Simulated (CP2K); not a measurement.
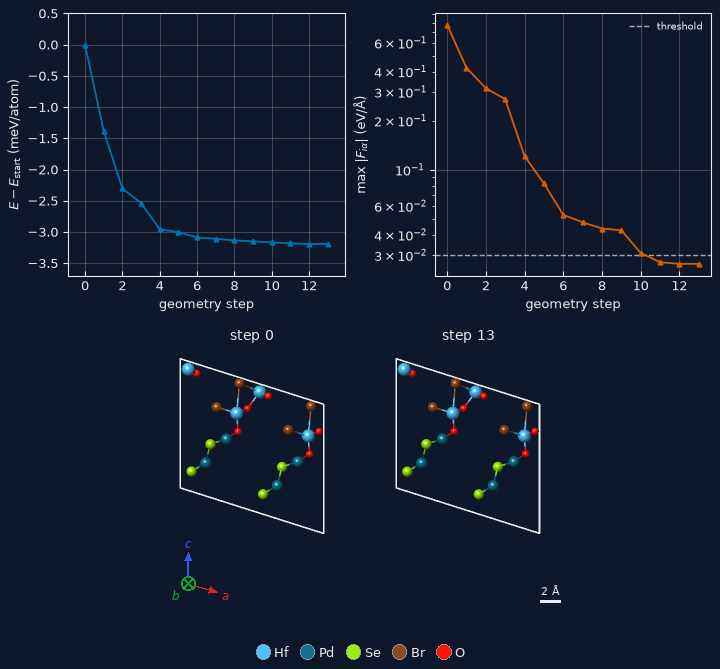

First and last geometry of a relaxation of solid Hf2Pd2Se2Br2O3 (a generated structure, set up in Cm), with the history of the run. The picture is a ball-and-stick view of the conventional cell (2 times the calculation's cell), seen along the b axis. Lengths and directions refer to the drawn axes.

The run lets cell and atoms move.

Computed with Kohn-Sham DFT of a periodic cell, PBE, GTH-PBE with UZH-DZVP basis (CP2K 2026.2). Settings: k-point mesh 6 × 6 × 2; occupations fermi-dirac; smearing width 0.05 eV; target pressure 0 GPa; optimiser BFGS; no spin polarisation.

> Did the run converge, and what did it change?

It converged. After 13 geometry steps the energy has fallen by 3.2 meV per atom. The largest force component goes from 0.77 to 0.027 eV/Å. The largest move relative to the cell is that of an O atom, 0.036 Å along [−2 0 −1]. By element the largest moves are O 0.036 Å, Pd 0.024 Å, Se 0.024 Å, Br 0.020 Å, Hf 0.019 Å. The drawn cell changes at constant volume: a 15.354 → 15.344 Å (−0.1 %), b 3.419 → 3.421 Å (+0.1 %), c 13.208 → 13.203 Å (0.0 %). Among the contacts that change: Hf–O 1.873 → 1.846 Å, Hf–O 2.128 → 2.105 Å, Pd–Se 2.597 → 2.619 Å, Hf–O 1.967 → 1.951 Å. The space group stays Cm (No. 8).

Limits of the set-up: layers or molecules are held without a dispersion correction, so their spacing is unreliable.

Timing: the PBE cell relaxation behind this (11 atoms in its input) needed 12 min of wall time on 6 MPI ranks of Intel Xeon Platinum 8259CL (Skylake/Cascade Lake). Launch command: `OMP_NUM_THREADS=1 mpirun -n 6 cp2k.psmp -i hf2pd2se2br2o3_vcrelax.inp -o hf2pd2se2br2o3_vcrelax.out`. The host was shared with other jobs, which can slow a run.
